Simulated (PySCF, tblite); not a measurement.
# C₅H₁₃FGeN₂: geometry, infrared bands and NMR shifts

What infrared bands and NMR shifts should C₅H₁₃FGeN₂ (`C[C@]1(CCF)C[NH][GeH2][NH]1`) show?

Programs: tblite 0.8.0 and PySCF 2.14.0, with density-fitted response routines of our own. Each step states its level of theory. These are calculated values for one molecule in the gas phase, unless marked as measured. Atoms count from 0, in the outputs and in this text.

### 1 The starting structure

22 atoms, charge 0, multiplicity 1; geometry from: force field or distance geometry start.

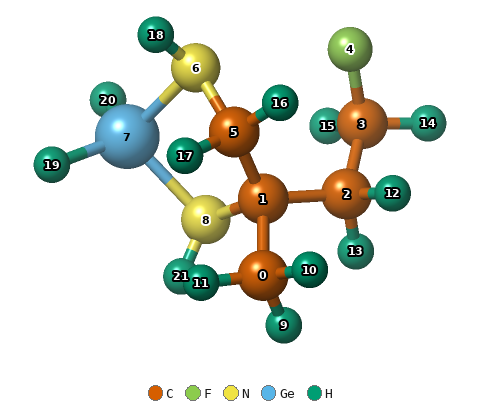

As it starts; carbon orange, fluorine green, nitrogen yellow, germanium blue, hydrogen teal, atoms numbered.

### 2 Geometry optimisation with GFN2-xTB

Job settings and geometry (Å):

```
{"job": {"kind": "relax", "xc": "GFN2-xTB", "basis": "xTB"}, "charge": 0, "multiplicity": 1}
C     -0.324000    -1.695800    -1.044500
C     -0.181600    -0.421100    -0.207100
C     -1.497600    -0.228200     0.464500
C     -1.615000     0.964900     1.339700
F     -1.372100     2.148500     0.660400
C      0.314000     0.618600    -1.095300
N      1.068800     1.643700    -0.397200
Ge     2.177900     0.464000     0.592500
N      0.806200    -0.799900     0.796100
H     -0.674300    -2.470200    -0.328200
H     -1.134800    -1.568900    -1.802400
H      0.654800    -1.895200    -1.489000
H     -2.303100    -0.184000    -0.305400
H     -1.672500    -1.140700     1.092900
H     -2.666600     1.053100     1.705700
H     -0.983100     0.908700     2.277200
H     -0.445700     1.133600    -1.686900
H      1.045200     0.155700    -1.823100
H      1.716800     2.123400    -1.057500
H      3.321800    -0.103700    -0.275000
H      2.624700     1.075100     1.912300
H      1.129500    -1.762200     0.669300
```

Run with:

```console
OMP_NUM_THREADS=1 python probes_run.py task.json out
```

The driver reads the jobs from task.json and runs them one after another.

The program printed:

```text
step      E/eV     max force
  0    -811.23239    3.300
  1    -811.59831    1.190
  2    -811.70070    0.702
  3    -811.78678    0.601
  4    -811.85651    0.615
  5    -811.91683    0.641
  6    -811.95763    0.565
  7    -812.00000    0.565
  8    -812.04135    0.425
  9    -812.07045    0.357
 10    -812.08924    0.331
 11    -812.10563    0.323
 12    -812.12446    0.444
 13    -812.14470    0.425
 14    -812.16422    0.324
 15    -812.18014    0.284
 16    -812.19230    0.307
 17    -812.20210    0.317
 18    -812.20877    0.224
 19    -812.21337    0.198
 20    -812.21799    0.194
 21    -812.22270    0.189
 22    -812.23016    0.164
 23    -812.23406    0.134
 24    -812.23981    0.186
 25    -812.24474    0.250
 26    -812.25026    0.239
 27    -812.25484    0.151
 28    -812.25900    0.148
 29    -812.26262    0.157
 30    -812.26678    0.207
 31    -812.27115    0.168
 32    -812.27447    0.107
 33    -812.27668    0.106
 34    -812.27911    0.126
 35    -812.28182    0.124
 36    -812.28460    0.122
 37    -812.28661    0.095
 38    -812.28803    0.092
 39    -812.28918    0.100
 40    -812.29038    0.072
 41    -812.29165    0.084
 42    -812.29278    0.076
 43    -812.29405    0.085
 44    -812.29537    0.077
 45    -812.29655    0.068
 46    -812.29753    0.060
 47    -812.29856    0.081
 48    -812.29970    0.084
 49    -812.30074    0.078
 50    -812.30151    0.066
 51    -812.30218    0.065
 52    -812.30287    0.063
 53    -812.30396    0.078
 54    -812.30470    0.084
 55    -812.30578    0.073
 56    -812.30675    0.078
 57    -812.30791    0.079
 58    -812.30916    0.070
 59    -812.31045    0.090
 60    -812.31165    0.084
 61    -812.31240    0.109
 62    -812.31305    0.050
 63    -812.31359    0.043
 64    -812.31416    0.055
 65    -812.31458    0.052
 66    -812.31524    0.044
 67    -812.31569    0.048
 68    -812.31619    0.047
 69    -812.31669    0.051
 70    -812.31721    0.050
 71    -812.31771    0.065
 72    -812.31821    0.057
 73    -812.31875    0.052
 74    -812.31936    0.054
 75    -812.31992    0.048
 76    -812.32057    0.049
 77    -812.32124    0.062
 78    -812.32182    0.055
 79    -812.32237    0.053
 80    -812.32295    0.058
 81    -812.32350    0.058
 82    -812.32391    0.034
 83    -812.32414    0.031
 84    -812.32427    0.027
 85    -812.32440    0.026
 86    -812.32458    0.025
 87    -812.32476    0.030
 88    -812.32491    0.024
 89    -812.32504    0.026
 90    -812.32515    0.023
 91    -812.32525    0.019
 92    -812.32535    0.019
 93    -812.32544    0.022
 94    -812.32552    0.022
 95    -812.32560    0.024
 96    -812.32570    0.022
 97    -812.32581    0.027
 98    -812.32590    0.024
 99    -812.32598    0.018
100    -812.32605    0.018
101    -812.32613    0.021
102    -812.32620    0.021
103    -812.32625    0.019
104    -812.32630    0.015
105    -812.32635    0.014
106    -812.32639    0.015
107    -812.32643    0.016
108    -812.32647    0.012
109    -812.32651    0.013
110    -812.32655    0.012
111    -812.32660    0.013
112    -812.32662    0.010
113    -812.32664    0.008
```

Step by step: (not every step is listed)

```csv
step,energy from step 0 (eV),largest force (eV/Å)
0,0.0000,3.3005
1,-0.3659,1.1898
2,-0.4683,0.7017
3,-0.5544,0.6014
4,-0.6241,0.6154
5,-0.6844,0.6412
6,-0.7252,0.5654
7,-0.7676,0.5653
8,-0.8090,0.4254
18,-0.9764,0.2238
28,-1.0266,0.1485
38,-1.0556,0.0918
48,-1.0673,0.0838
58,-1.0768,0.0697
68,-1.0838,0.0472
78,-1.0894,0.0545
88,-1.0925,0.0240
98,-1.0935,0.0239
108,-1.0941,0.0122
109,-1.0941,0.0129
110,-1.0942,0.0122
111,-1.0942,0.0135
112,-1.0942,0.0103
113,-1.0942,0.0081
```

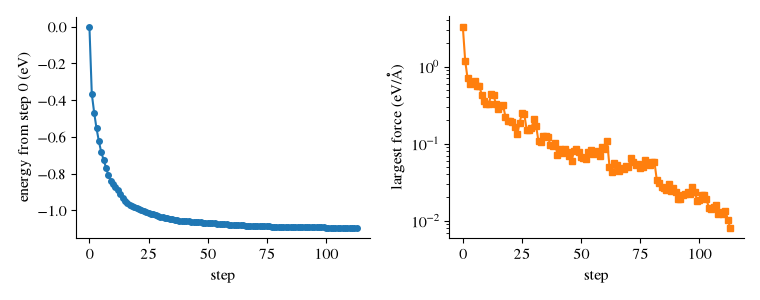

Energy and force, step by step.

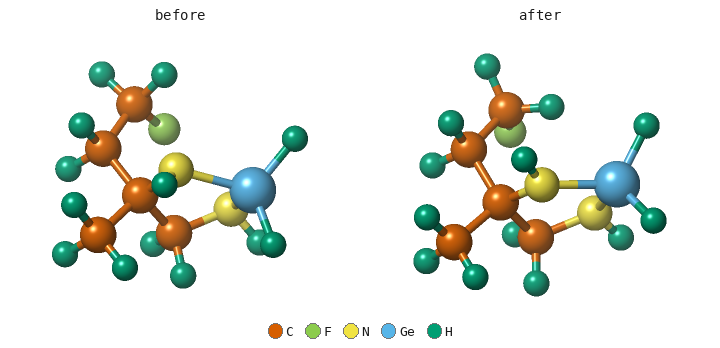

The geometry before (left) and after (right).

Close pairs (by a distance rule), those that changed most:

```csv
bond,before (Å),after (Å),change (Å)
N6–Ge7,1.898,1.811,-0.087
C1–C5,1.454,1.540,+0.086
Ge7–N8,1.876,1.800,-0.077
C1–C2,1.490,1.545,+0.055
C3–H15,1.132,1.095,-0.037
C2–C3,1.484,1.520,+0.036
N6–H18,1.042,1.008,-0.034
C5–H17,1.131,1.098,-0.033
```

The final coordinates are the input of the step that follows.

### 3 Vibrational analysis with GFN2-xTB

Job settings and geometry (Å):

```
{"job": {"kind": "ir", "xc": "GFN2-xTB", "basis": "xTB"}, "charge": 0, "multiplicity": 1}
C     -0.430228    -1.780479    -1.223477
C     -0.135886    -0.575847    -0.320999
C     -1.411478    -0.277804     0.497385
C     -1.393623     1.022982     1.284342
F     -1.769970     2.081617     0.492172
C      0.290823     0.624373    -1.186428
N      1.186635     1.473872    -0.410931
Ge     2.152592     0.474375     0.749513
N      0.999435    -0.889790     0.529875
H     -0.798202    -2.616346    -0.631824
H     -1.177616    -1.523562    -1.970232
H      0.481517    -2.091760    -1.727153
H     -2.267738    -0.253360    -0.179268
H     -1.559629    -1.101016     1.200280
H     -2.116262     0.993906     2.107318
H     -0.395388     1.255576     1.668441
H     -0.585952     1.202253    -1.488421
H      0.774583     0.242702    -2.094798
H      1.583701     2.210514    -0.973409
H      3.552321     0.009728     0.394929
H      2.194448     1.168243     2.095674
H      0.815506    -1.630790     1.186163
```

The program printed:

```text
mode    cm-1     km/mol
  1      48.0      3.59
  2      92.5      2.85
  3     112.3      0.87
  4     178.3      3.97
  5     223.5      1.12
  6     234.0      1.30
  7     279.3      6.98
  8     300.3     24.00
  9     336.9     23.77
 10     357.9     73.46
 11     397.3     50.41
 12     437.6     20.30
 13     458.9     22.96
 14     483.6     18.26
 15     506.0    110.15
 16     509.9     51.18
 17     555.9     20.65
 18     643.6    112.44
 19     695.6     67.05
 20     721.4     66.87
 21     789.1     12.50
 22     857.6    238.59
 23     881.8      3.12
 24     913.5      7.06
 25     959.6     10.59
 26     982.8      3.05
 27     993.5     17.85
 28    1024.0     17.77
 29    1080.3     14.09
 30    1089.9     27.67
 31    1124.1      7.87
 32    1140.2    110.90
 33    1151.1     73.48
 34    1180.4     29.85
 35    1219.9      2.67
 36    1227.0      4.73
 37    1259.3     42.75
 38    1304.0     20.39
 39    1326.7      1.82
 40    1339.1      8.93
 41    1361.5      6.65
 42    1403.1      3.26
 43    1430.1      4.05
 44    1457.9      2.93
 45    1489.8      1.22
 46    1496.7      2.23
 47    1503.1      3.63
 48    1851.5    449.78
 49    1868.3    469.82
 50    2872.0     79.97
 51    2931.9     40.11
 52    2942.8     16.93
 53    2960.1     30.50
 54    2970.8     47.46
 55    2989.2     26.80
 56    3024.2     42.50
 57    3032.7     36.20
 58    3039.0     27.42
 59    3440.4      2.80
 60    3459.0      4.60
```

Which atoms move in the most intense modes:

```csv
cm⁻¹,km/mol,atoms
506,110.2,"H19 28 %, H20 22 %, N6 17 %"
644,112.4,"H19 42 %, H20 40 %"
858,238.6,"H20 51 %, H19 45 %"
1140,110.9,"C1 20 %, H21 15 %"
1151,73.5,"C1 21 %, H16 13 %, H17 12 %"
1852,449.8,H19 98 %
1868,469.8,H20 98 %
2872,80.0,H17 90 %
```

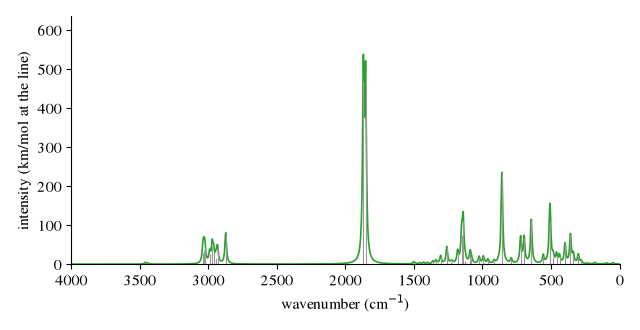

The infrared spectrum from these modes, unscaled. Lines are broadened to a width of 14 cm⁻¹ (Lorentzian).

### 4 NMR shieldings: PBE0/pcSseg-1

The job, as its differences from that of step 3:

```diff
@@ -1,2 +1,2 @@
-{"job": {"kind": "ir", "xc": "GFN2-xTB", "basis": "xTB"}, "charge": 0, "multiplicity": 1}
+{"job": {"kind": "nmr", "xc": "PBE0", "basis": "pcSseg-1"}, "charge": 0, "multiplicity": 1}
 C     -0.430228    -1.780479    -1.223477
```

With the program's defaults for keys left out, this is: GIAO PBE0/pcSseg-1 NMR shielding, non-relativistic, gas phase.

The program printed:

```text
coarse grid: 80992 points
cycle   1  E = -2483.5877805803  dE =  4.685e-01  |g| = 1.074e+00  |ddm| = 4.259e+00
cycle   2  E = -2483.4828437250  dE =  1.049e-01  |g| = 1.285e+00  |ddm| = 1.485e+00
cycle   3  E = -2483.7147084472  dE = -2.319e-01  |g| = 1.645e-01  |ddm| = 9.911e-01
cycle   4  E = -2483.7195842292  dE = -4.876e-03  |g| = 6.127e-02  |ddm| = 1.662e-01
cycle   5  E = -2483.7202304103  dE = -6.462e-04  |g| = 8.825e-03  |ddm| = 5.542e-02
cycle   6  E = -2483.7202448585  dE = -1.445e-05  |g| = 3.420e-03  |ddm| = 1.149e-02
cycle   7  E = -2483.7202467219  dE = -1.863e-06  |g| = 7.978e-04  |ddm| = 2.652e-03
final grid: 172504 points
cycle   8  E = -2483.7200517575  dE = -1.999e-07  |g| = 1.051e-03  |ddm| = 4.828e-03
cycle   9  E = -2483.7200515743  dE =  1.832e-07  |g| = 1.520e-03  |ddm| = 1.762e-03
cycle  10  E = -2483.7200519443  dE = -3.700e-07  |g| = 8.099e-05  |ddm| = 1.015e-03
cycle  11  E = -2483.7200519457  dE = -1.474e-09  |g| = 2.527e-05  |ddm| = 1.211e-04
cycle  12  E = -2483.7200519458  dE = -1.064e-10  |g| = 5.758e-06  |ddm| = 2.495e-05
converged SCF energy = -2483.7200519458

GIAO shielding tensors (ppm)
atom      isotropic    diamagn.    paramagn.     s11        s22        s33       span
  0 C      151.210     245.893     -94.684    124.272    143.941    185.416     61.144
  1 C      128.876     241.794    -112.918    115.399    118.110    153.118     37.719
  2 C      134.528     248.122    -113.594    117.887    131.879    153.817     35.930
  3 C      104.068     240.856    -136.788     68.894     83.263    160.049     91.155
  4 F      412.257     473.287     -61.030    370.001    407.662    459.109     89.108
  5 C      129.413     245.539    -116.126    106.845    127.290    154.104     47.259
  6 N      246.520     322.582     -76.062    187.689    237.476    314.395    126.707
  7 Ge    1342.336    2756.703   -1414.367   1294.328   1322.811   1409.868    115.540
  8 N      225.460     327.022    -101.561    163.982    208.504    303.895    139.913
  9 H       30.455      30.699      -0.244     26.946     27.984     36.436      9.490
 10 H       30.485      30.399       0.086     26.205     27.821     37.428     11.224
 11 H       30.591      30.520       0.071     26.495     28.656     36.620     10.125
 12 H       29.689      31.518      -1.829     25.298     28.597     35.171      9.873
 13 H       30.588      32.508      -1.919     26.392     29.897     35.475      9.083
 14 H       26.878      27.615      -0.737     21.469     27.221     31.945     10.476
 15 H       26.257      29.957      -3.700     22.931     26.513     29.328      6.398
 16 H       27.992      31.306      -3.314     25.837     25.995     32.144      6.307
 17 H       28.675      31.904      -3.229     22.275     28.491     35.260     12.985
 18 H       31.690      31.447       0.243     21.467     28.042     45.561     24.094
 19 H       26.055      28.419      -2.364     18.647     20.278     39.239     20.592
 20 H       26.049      28.697      -2.648     18.607     20.946     38.594     19.987
 21 H       32.438      35.533      -3.095     23.171     30.135     44.009     20.837
```

Run time: 74 s. Hardware: 1 thread of Arm Neoverse V1, shared host; peak memory 1.1 GiB.

Shifts follow as δ = σ(reference) − σ, with reference shieldings (ppm) from runs at the same level and on the same kind of geometry: ¹H TMS 31.72, ¹³C TMS 186.9, ¹⁹F CFCl3 170.9, ¹⁵N NH3 267.7, ⁷³Ge GeMe4 1331. The references are single molecules in the gas phase, so shifts against H2O, NH3, PH3, H3PO4 or CFCl3 are not on the usual liquid scales and can be off by tens of ppm. Atoms listed in one row are averaged.

```csv
atoms,environment,σ (ppm),δ (ppm)
C3,sp3 CH2 bonded to F,104.1,82.9
C1,fully substituted sp3 carbon bonded to N,128.9,58.0
C5,sp3 CH2 bonded to N,129.4,57.5
C2,sp3 CH2,134.5,52.4
C0,methyl carbon,151.2,35.7
H20,"hydrogen on a germanium bonded to 2 N, in a 5-membered ring",26.05,5.67
H19,"hydrogen on a germanium bonded to 2 N, in a 5-membered ring",26.05,5.66
H15,hydrogen on an sp3 CH2 bonded to F,26.26,5.46
H14,hydrogen on an sp3 CH2 bonded to F,26.88,4.84
H16,hydrogen on an sp3 CH2 bonded to N,27.99,3.72
H17,hydrogen on an sp3 CH2 bonded to N,28.68,3.04
H12,hydrogen on an sp3 CH2,29.69,2.03
"H9, H10, H11",hydrogen on a methyl carbon,30.51,1.21
H13,hydrogen on an sp3 CH2,30.59,1.13
H18,"hydrogen on a nitrogen bonded to C, Ge, in a 5-membered ring",31.69,0.03
H21,"hydrogen on a nitrogen bonded to C, Ge, in a 5-membered ring",32.44,-0.72
F4,fluorine on an sp3 carbon,412.3,-241.3
N8,"nitrogen bonded to C, Ge, H, in a 5-membered ring",225.5,42.3
N6,"nitrogen bonded to C, Ge, H, in a 5-membered ring",246.5,21.2
Ge7,"germanium bonded to 2 N, 2 H, in a 5-membered ring",1342,-11
```

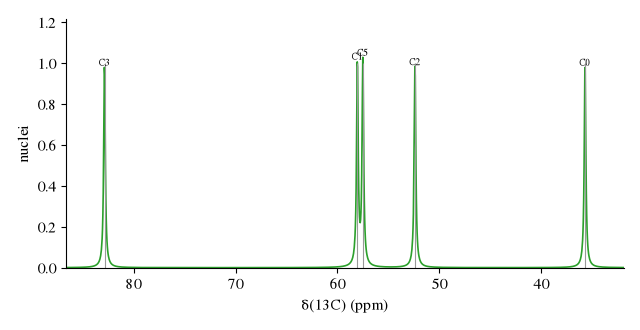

¹³C lines at the computed shifts, without couplings. Lines are broadened to a width of 0.19 ppm (Lorentzian).

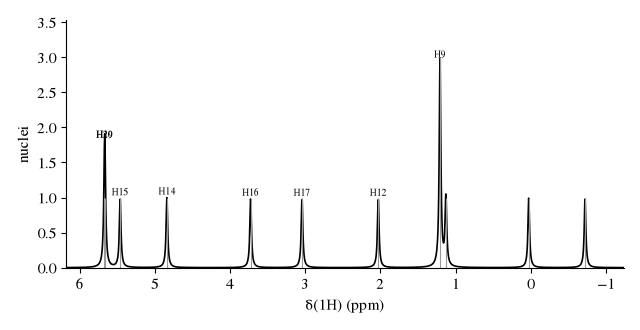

¹H lines at the computed shifts, without couplings. Lines are broadened to a width of 0.03 ppm (Lorentzian).

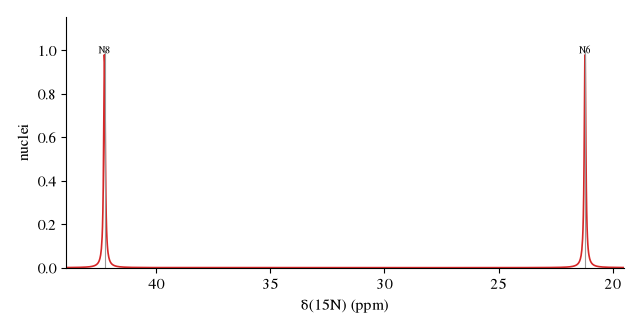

¹⁵N lines at the computed shifts, without couplings. Lines are broadened to a width of 0.08 ppm (Lorentzian).

The run also stored atomic charges by several schemes (e):

```csv
atoms,Mulliken,IAO,Hirshfeld,ESP fit
C0,-0.12,-0.42,-0.13,-0.72
C1,-0.35,0.15,0.06,0.51
C2,-0.15,-0.29,-0.09,-0.27
C3,0.20,0.05,0.02,0.12
F4,-0.35,-0.33,-0.12,-0.25
C5,0.12,-0.15,-0.04,-0.01
N6,-0.72,-0.65,-0.25,-0.72
Ge7,0.79,0.86,0.41,0.71
N8,-0.68,-0.66,-0.25,-0.81
```

Hirshfeld charges:

C0 -0.13; C1 0.06; C2 -0.09; C3 0.02; F4 -0.12; C5 -0.04; N6 -0.25; Ge7 0.41; N8 -0.25; H9 0.04; H10 0.04; H11 0.04; H12 0.04; H13 0.04; H14 0.04; H15 0.03; H16 0.03; H17 0.03; H18 0.11; H19 -0.08; H20 -0.08; H21 0.11

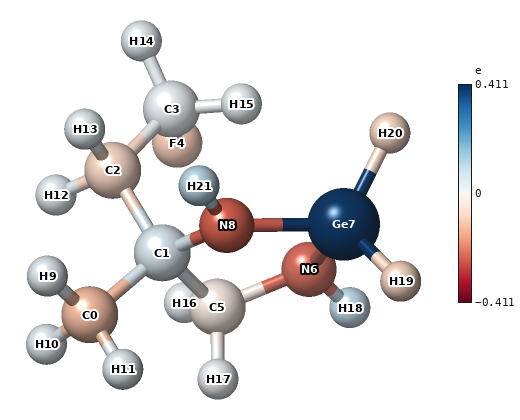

Hirshfeld charges, as colours on the atoms.

Mayer bond orders: C0–C1 1.04, C1–C2 0.99, C2–C3 1.04, C3–F4 0.87, C1–C5 0.98, C5–N6 0.94, N6–Ge7 0.90, Ge7–N8 0.88, N8–C1 0.91.

Ring of atoms C1, C5, N6, Ge7, N8: NICS(0) -8.3, NICS(1) -2.8, NICS(1)zz -4.8 ppm (means of both faces).

### 5 Outcome

| quantity | value |
| --- | --- |
| strongest single infrared mode (GFN2-xTB) | 1868 cm⁻¹, 470 km/mol |
| zero-point energy (GFN2-xTB) | 110.0 kcal/mol |
| ¹³C shifts against TMS (PBE0/pcSseg-1) | 82.9, 58.0, 57.5, 52.4, 35.7 ppm |
| ¹H shifts against TMS (PBE0/pcSseg-1, means over atoms taken as alike) | 5.67, 5.66, 5.46, 4.84, 3.72, 3.04, 2.03, 1.21, 1.13, 0.03, -0.72 ppm |
| ¹⁹F shifts against CFCl3 (PBE0/pcSseg-1) | -241.3 ppm |
| ¹⁵N shifts against NH3 (PBE0/pcSseg-1) | 42.3, 21.2 ppm |
| ⁷³Ge shifts against GeMe4 (PBE0/pcSseg-1) | -11 ppm |

What this shows: The optimisation took 113 steps and gained 1.094 eV; among the close pairs (by a distance rule), N6–Ge7 changed most, from 1.898 to 1.811 Å. All 60 modes are real, so the xTB geometry is a minimum. The strongest single mode, at 1868 cm⁻¹, moves mainly H20. Unscaled tight-binding wavenumbers are off by several per cent, some by more. Its intensities can rank the bands wrongly. The most deshielded carbon is C3 (sp3 CH2 bonded to F), at 82.9 ppm: deshielded by the electronegative neighbour. At PBE0/pcSseg-1: The widest tensor belongs to N8: span 140 ppm, with a paramagnetic part of -102 ppm. Spin-orbit coupling is left out, which matters for shieldings and couplings at and beside the heavy atoms.
